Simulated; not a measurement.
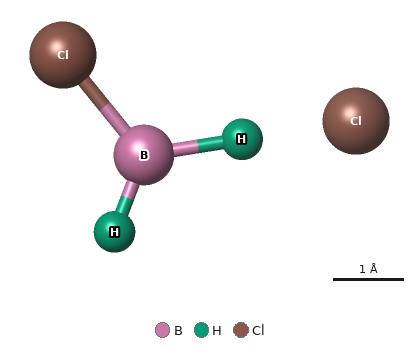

*The starting structure (ball-and-stick view, seen on its broad side).*

Bond lengths as drawn: B–Cl 1.86 Å and B–H 1.19 to 1.44 Å.

## BH2Cl2: geometry relaxation

BH2Cl2, multiplicity 2, computed with UKS BHLYP/def2-SVP.

The input holds or restrains some coordinates. It belongs to a series of runs on one base structure; here: pulled along the bonds that form and break, towards end B.

## Output
```
The last accepted step is kept in [file] (removed where the run ends without a failure and the disk answers)
Engine: dft, aarch64-unknown-linux-gnu
Functional definition: BHLYP
  parameter a = 0.5
  exchange = (1 - a)*b88_x + a*exact_x
  correlation = lyp_c
615 factors; integrals over basis functions are off by at most 4.5e-4 eV
mean field evaluation 1: about -25742.8850 eV, gradient 9.2e0 eV
mean field evaluation 2: about -25743.3635 eV, gradient 8.2e0 eV
mean field evaluation 4: about -25743.7759 eV, gradient 9.1e-1 eV
mean field evaluation 8: about -25743.8243 eV, gradient 2.8e-2 eV
mean field evaluation 16: about -25743.8243 eV, gradient 1.7e-4 eV
mean field -25743.82433381 eV, -946.0680944765 hartree, gradient 4.3e-5 eV, S^2 0.762674; 4 other end points of the search recorded, 0 dependent functions left out
the calculation of the forces begins
reference -25743.82447754 eV, -946.0680997586 hartree; 21, 20 occupied and 39, 40 virtual orbitals, 615 factors
relax step   1: F+E_penalty+E_count = -25743.82433381 eV  Δ(F+E_penalty+E_count) = +0.000e0 eV  max|allowed force component| = 2.424e0 eV/Å  E_restraint = 14.88750000 eV  max|allowed force component, restraints' pulls added| = 3.616e1 eV/Å  Δτ_max = 0.0000 Å  (60 SCF iters, accepted)
  distance H 1 - Cl 4 = 1.6700 Å
  distance B 0 - H 1 = 1.4400 Å
these checks for a lower state are left out or cut short: starts, cluster_reference, orbital_swaps, neighbouring_geometries, increment
615 factors; integrals over basis functions are off by at most 7.9e-4 eV
mean field evaluation 32: about -25743.7746 eV, gradient 2.0e-2 eV
mean field -25743.81868672 eV, -946.0678869501 hartree, gradient 2.0e-5 eV, S^2 0.758954; 0 other end points of the search recorded, 0 dependent functions left out
the calculation of the forces begins
reference -25743.81883067 eV, -946.0678922400 hartree; 21, 20 occupied and 39, 40 virtual orbitals, 615 factors
relax step   2: F+E_penalty+E_count = -25743.81868672 eV  Δ(F+E_penalty+E_count) = +5.647e-3 eV  max|allowed force component| = 2.529e0 eV/Å  E_restraint = 5.47083462 eV  max|allowed force component, restraints' pulls added| = 2.178e1 eV/Å  Δτ_max = 0.1948 Å  (43 SCF iters, accepted)
  distance H 1 - Cl 4 = 1.4616 Å
  distance B 0 - H 1 = 1.7931 Å
these checks for a lower state are left out or cut short: starts, cluster_reference, orbital_swaps, neighbouring_geometries, increment
617 factors; integrals over basis functions are off by at most 4.4e-4 eV
mean field -25743.88612155 eV, -946.0703651341 hartree, gradient 4.1e-5 eV, S^2 0.753059; 0 other end points of the search recorded, 0 dependent functions left out
the calculation of the forces begins
reference -25743.88626703 eV, -946.0703704805 hartree; 21, 20 occupied and 39, 40 virtual orbitals, 617 factors
relax step   3: F+E_penalty+E_count = -25743.88612155 eV  Δ(F+E_penalty+E_count) = -6.743e-2 eV  max|allowed force component| = 1.414e0 eV/Å  E_restraint = 1.00091914 eV  max|allowed force component, restraints' pulls added| = 5.797e0 eV/Å  Δτ_max = 0.1947 Å  (34 SCF iters, accepted)
  distance H 1 - Cl 4 = 1.2756 Å
  distance B 0 - H 1 = 2.1496 Å
these checks for a lower state are left out or cut short: starts, cluster_reference, orbital_swaps, neighbouring_geometries, increment
615 factors; integrals over basis functions are off by at most 1.3e-3 eV
mean field -25743.90901930 eV, -946.0712066110 hartree, gradient 2.4e-5 eV, S^2 0.752736; 0 other end points of the search recorded, 0 dependent functions left out
the calculation of the forces begins
reference -25743.90916635 eV, -946.0712120148 hartree; 21, 20 occupied and 39, 40 virtual orbitals, 615 factors
relax step   4: F+E_penalty+E_count = -25743.90901930 eV  Δ(F+E_penalty+E_count) = -2.290e-2 eV  max|allowed force component| = 1.211e0 eV/Å  E_restraint = 0.02067527 eV  max|allowed force component, restraints' pulls added| = 7.276e-1 eV/Å  Δτ_max = 0.1983 Å  (37 SCF iters, accepted)
  distance H 1 - Cl 4 = 1.3384 Å
  distance B 0 - H 1 = 2.3705 Å
these checks for a lower state are left out or cut short: starts, cluster_reference, orbital_swaps, neighbouring_geometries, increment
615 factors; integrals over basis functions are off by at most 1.3e-3 eV
mean field -25743.98466112 eV, -946.0739863966 hartree, gradient 2.3e-5 eV, S^2 0.752643; 0 other end points of the search recorded, 0 dependent functions left out
the calculation of the forces begins
reference -25743.98480920 eV, -946.0739918383 hartree; 21, 20 occupied and 39, 40 virtual orbitals, 615 factors
relax step   5: F+E_penalty+E_count = -25743.98466112 eV  Δ(F+E_penalty+E_count) = -7.564e-2 eV  max|allowed force component| = 1.258e0 eV/Å  E_restraint = 0.01702399 eV  max|allowed force component, restraints' pulls added| = 4.443e-1 eV/Å  Δτ_max = 0.2000 Å  (35 SCF iters, accepted)
  distance H 1 - Cl 4 = 1.3374 Å
  distance B 0 - H 1 = 2.3813 Å
these checks for a lower state are left out or cut short: starts, cluster_reference, orbital_swaps, neighbouring_geometries, increment
615 factors; integrals over basis functions are off by at most 1.3e-3 eV
mean field evaluation 64: about -25743.9528 eV, gradient 2.9e-2 eV
mean field -25744.00162348 eV, -946.0746097518 hartree, gradient 2.4e-5 eV, S^2 0.752646; 0 other end points of the search recorded, 0 dependent functions left out
the calculation of the forces begins
reference -25744.00177101 eV, -946.0746151736 hartree; 21, 20 occupied and 39, 40 virtual orbitals, 615 factors
relax step   6: F+E_penalty+E_count = -25744.00162348 eV  Δ(F+E_penalty+E_count) = -1.696e-2 eV  max|allowed force component| = 1.100e0 eV/Å  E_restraint = 0.02424946 eV  max|allowed force component, restraints' pulls added| = 1.621e-1 eV/Å  Δτ_max = 0.0633 Å  (36 SCF iters, accepted)
  distance H 1 - Cl 4 = 1.3312 Å
  distance B 0 - H 1 = 2.3795 Å
these checks for a lower state are left out or cut short: starts, cluster_reference, orbital_swaps, neighbouring_geometries, increment
615 factors; integrals over basis functions are off by at most 1.3e-3 eV
mean field -25744.00329198 eV, -946.0746710682 hartree, gradient 2.4e-5 eV, S^2 0.752642; 0 other end points of the search recorded, 0 dependent functions left out
the calculation of the forces begins
reference -25744.00344019 eV, -946.0746765148 hartree; 21, 20 occupied and 39, 40 virtual orbitals, 615 factors
relax step   7: F+E_penalty+E_count = -25744.00329198 eV  Δ(F+E_penalty+E_count) = -1.669e-3 eV  max|allowed force component| = 1.126e0 eV/Å  E_restraint = 0.02257524 eV  max|allowed force component, restraints' pulls added| = 1.209e-1 eV/Å  Δτ_max = 0.0376 Å  (35 SCF iters, accepted)
  distance H 1 - Cl 4 = 1.3312 Å
  distance B 0 - H 1 = 2.3887 Å
```

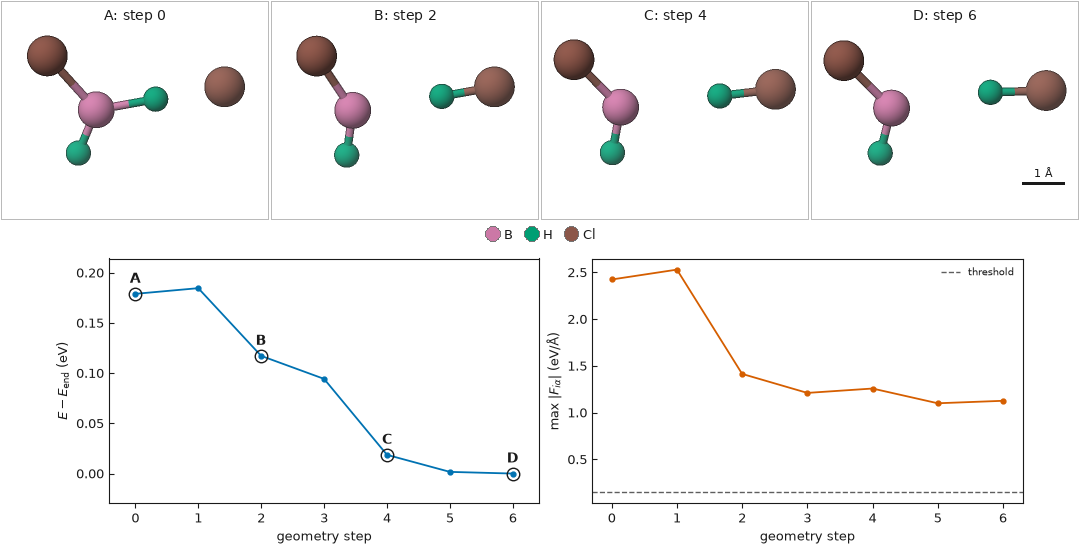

*Frames of the restrained relaxation (ball-and-stick view, seen at a tilt) above the curves, on which the letters mark them (the first geometry is step 0 here and step 1 in the log).*

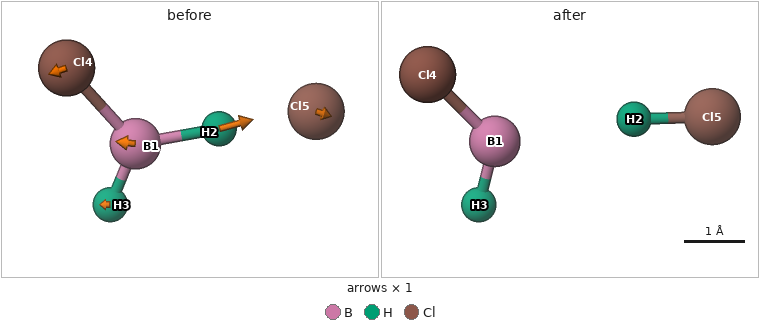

*Before (left) and after (right) the restrained relaxation, at one scale (ball-and-stick view, seen at a tilt). The orange arrows give the displacements, at true length.*

After 6 geometry steps the energy has fallen by 0.179 eV. The largest force component goes from 2.4 to 1.1 eV/Å. The largest move after the best rigid fit is that of H2, 0.61 Å. By element the largest moves are H 0.61 Å, B 0.36 Å, Cl 0.34 Å. Distances before and after: B1–H2 1.440 → 2.389 Å, H2–Cl5 1.670 → 1.331 Å, B1–Cl4 1.860 → 1.715 Å. Among the angles that change: H3–B1–Cl4 120.0° → 125.1°. (Atoms are counted from 1 in the order of the input.)

```
615 factors; integrals over basis functions are off by at most 1.3e-3 eV
mean field -25744.00329198 eV, -946.0746710682 hartree, gradient 2.4e-5 eV, S^2 0.752642; 1 other end points of the search recorded, 0 dependent functions left out
the calculation of the forces begins
reference -25744.00344019 eV, -946.0746765148 hartree; 21, 20 occupied and 39, 40 virtual orbitals, 615 factors
Total energy: -25744.00344019 eV, -946.0746765148 hartree
Atom 0 at    -0.109917     0.000003    -0.337531 Å, force    -0.120165    -0.000008    -0.033413 eV/Å
Atom 1 at    -0.062472    -0.000005     2.050740 Å, force     0.163554     0.000010     1.034194 eV/Å
Atom 2 at     0.996109    -0.000001    -0.786027 Å, force     0.016823     0.000003     0.022541 eV/Å
Atom 3 at    -1.550184    -0.000000    -1.267697 Å, force     0.112879     0.000002     0.103067 eV/Å
Atom 4 at     0.146164     0.000003     3.365515 Å, force    -0.173091    -0.000008    -1.126389 eV/Å
Dipole moment:    -0.018879    -0.000001    -0.522452 e Å
```

## Trajectory as extended XYZ (Å, eV, eV/Å), 7 frames, from step=1 to step=7
```
5
Properties=species:S:1:pos:R:3:forces:R:3 step=1 energy=-25743.82433
B     0.0000    0.0000    0.0000   -2.2778   0.0000   0.0215
H     0.0000    0.0000    1.4400   -0.1734   0.0000  -1.3431
H     1.0305    0.0000   -0.5950    0.0163   0.0000   0.0719
Cl   -1.6108    0.0000   -0.9300    2.4237   0.0000   1.5847
Cl    0.0000    0.0000    3.1100    0.0112   0.0000  -0.3349
5
Properties=species:S:1:pos:R:3:forces:R:3 step=2 energy=-25743.81869
B    -0.0125    0.0000   -0.1582   -2.5292   0.0000   0.5004
H    -0.0034    0.0000    1.6348   -0.0516   0.0000   1.1221
H     1.0468    0.0000   -0.6139    0.8653   0.0000  -0.6543
Cl   -1.6114    0.0000   -0.9341    1.7079   0.0000   0.6776
Cl    0.0002    0.0000    3.0964    0.0076   0.0000  -1.6458
5
Properties=species:S:1:pos:R:3:forces:R:3 step=3 energy=-25743.88612
B    -0.0469    0.0000   -0.3195   -0.1658   0.0000   1.4140
H     0.0023    0.0000    1.8295   -0.0211   0.0000  -0.9065
H     1.0739    0.0000   -0.6416    0.4017   0.0000  -0.8550
Cl   -1.6096    0.0000   -0.9483   -0.2218   0.0000  -0.6058
Cl    0.0000    0.0000    3.1050    0.0069   0.0000   0.9533
5
Properties=species:S:1:pos:R:3:forces:R:3 step=4 energy=-25743.90902
B    -0.0694    0.0000   -0.4031    0.7526   0.0000   1.2107
H     0.0318    0.0000    1.9652   -0.0631   0.0000   1.0768
H     1.0689    0.0000   -0.7706   -0.3254   0.0000  -0.4935
Cl   -1.6109    0.0000   -1.0699   -0.4035   0.0000  -0.5967
Cl   -0.0008    0.0000    3.3033    0.0393   0.0000  -1.1973
5
Properties=species:S:1:pos:R:3:forces:R:3 step=5 energy=-25743.98466
B    -0.1354    0.0000   -0.3560    0.2624   0.0000   0.4996
H     0.0221    0.0000    2.0201    0.0148   0.0000   1.1596
H     0.9977    0.0000   -0.7291   -0.0581   0.0000  -0.1806
Cl   -1.5672    0.0000   -1.2650   -0.1627   0.0000  -0.2209
Cl    0.1026    0.0000    3.3551   -0.0565   0.0000  -1.2576
5
Properties=species:S:1:pos:R:3:forces:R:3 step=6 energy=-25744.00162
B    -0.1064    0.0000   -0.3493    0.1619   0.0000   0.3560
H    -0.0405    0.0000    2.0292    0.1118   0.0000   1.0029
H     1.0073    0.0000   -0.7746   -0.0114   0.0000  -0.1046
Cl   -1.5594    0.0000   -1.2312   -0.1366   0.0000  -0.1543
Cl    0.1188    0.0000    3.3509   -0.1257   0.0000  -1.1000
5
Properties=species:S:1:pos:R:3:forces:R:3 step=7 energy=-25744.00329
B    -0.1099    0.0000   -0.3375   -0.1202   0.0000  -0.0334
H    -0.0625    0.0000    2.0507    0.1636   0.0000   1.0342
H     0.9961    0.0000   -0.7860    0.0168   0.0000   0.0225
Cl   -1.5502    0.0000   -1.2677    0.1129   0.0000   0.1031
Cl    0.1462    0.0000    3.3655   -0.1731   0.0000  -1.1264
```

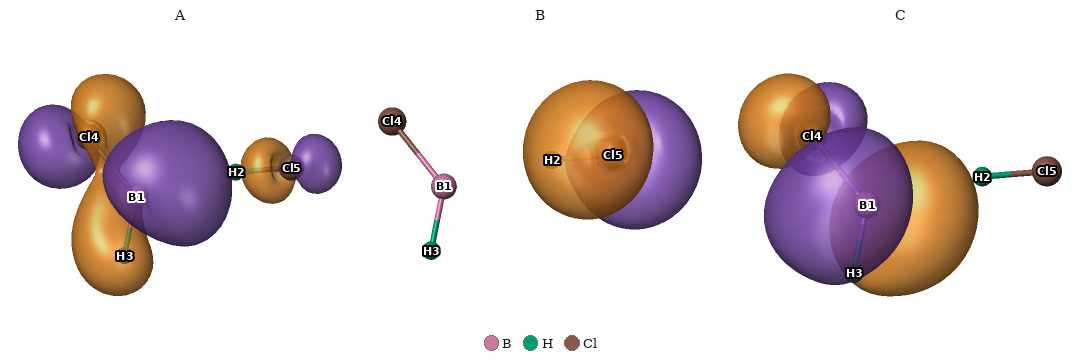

*Three frontier orbitals at ±0.1 Å⁻³ᐟ² (orange and purple are the two phases).*

B is the HOMO−1 (α) (−9.97 eV). Its weight (Hirshfeld) is mainly on Cl5 (95 %); it changes sign across the molecular plane (π type). A is the HOMO (α) (−7.80 eV). It lies mainly on B1 (60 %), Cl4 (20 %) and H3 (10 %); it is symmetric in the molecular plane (σ or in-plane lone-pair type). C is the LUMO (α) (−1.22 eV). The HOMO–LUMO gap is 6.58 eV between the orbital energies.

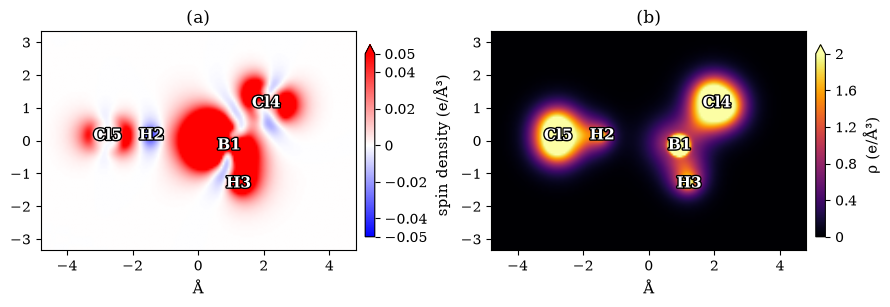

*(a) spin density; (b) total electron density on the molecular plane.*

B–Cl (1.71 Å): ρ at the midpoint is about 1.4 e/Å³. B–H (1.19 Å): ρ at the midpoint is about 1.3 e/Å³. Cl–H (1.33 Å): ρ at the midpoint is about 1.8 e/Å³, with its minimum of 1.5 e/Å³ about 1.0 Å from Cl. The unpaired spin (1 electron) lies mostly on B1 (about 0.7), Cl4 (about 0.1) and H3 (about 0.1), in electrons by Hirshfeld's partition.

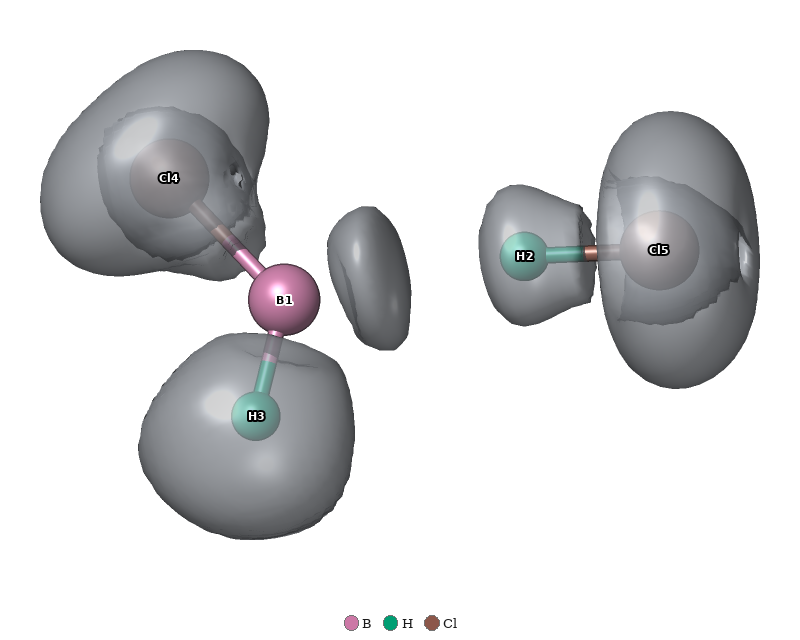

*Isosurface of the electron localisation function at 0.8 (grey), seen at a tilt. Only the valence region is drawn (cores and ρ < 0.01 e/Å³ removed).*

Along the contacts the grid gives the following. B1···H2 (2.39 Å): the ELF is only about 0.15 between them; a non-bonded, intermolecular contact.

This output came from the following input.

## The input
```yaml
crystal:
  periodic: [false, false, false]
  atoms:
    - { symbol: B, position_ang: [0.0, 0.0, 0.0] }
    - { symbol: H, position_ang: [0.0, 0.0, 1.44] }
    - { symbol: H, position_ang: [1.0305, 0.0, -0.595] }
    - { symbol: Cl, position_ang: [-1.6108, 0.0, -0.93] }
    - { symbol: Cl, position_ang: [0.0, 0.0, 3.11] }
magnetization:
  spin_polarized: true
  initial_magnetization: 1
basis:
  gaussian: { orbitals: def2-SVP }
hamiltonian:
  xc: { name: BHLYP }
relax:
  f_tol: 0.15
  max_steps: 25
  restrain:
    - { distance: [1, 4], at: 1.37, k: 30.0 }
    - { distance: [0, 1], at: 2.39, k: 30.0 }
output:
  orbitals: {}
```

Launch command:
```bash
dft run input.yaml --threads 1 --pin off --max-ram 2048MiB --backend cpu --events-out ev --progress --plain --runs-dir out
```

## Key numbers

```tsv
quantity	value
outcome	converged under the restraints of the input
total energy	−25744.0034 eV
mean-field energy	−25744.0034 eV
⟨S²⟩	0.753
largest force (length of the vector) at the end, held atoms and coordinates included	1.140 eV/Å
hardware	1 thread of Arm Neoverse V1, 24 GiB of memory available, shared host
wall time	21 s
peak memory	0.12 GiB
```
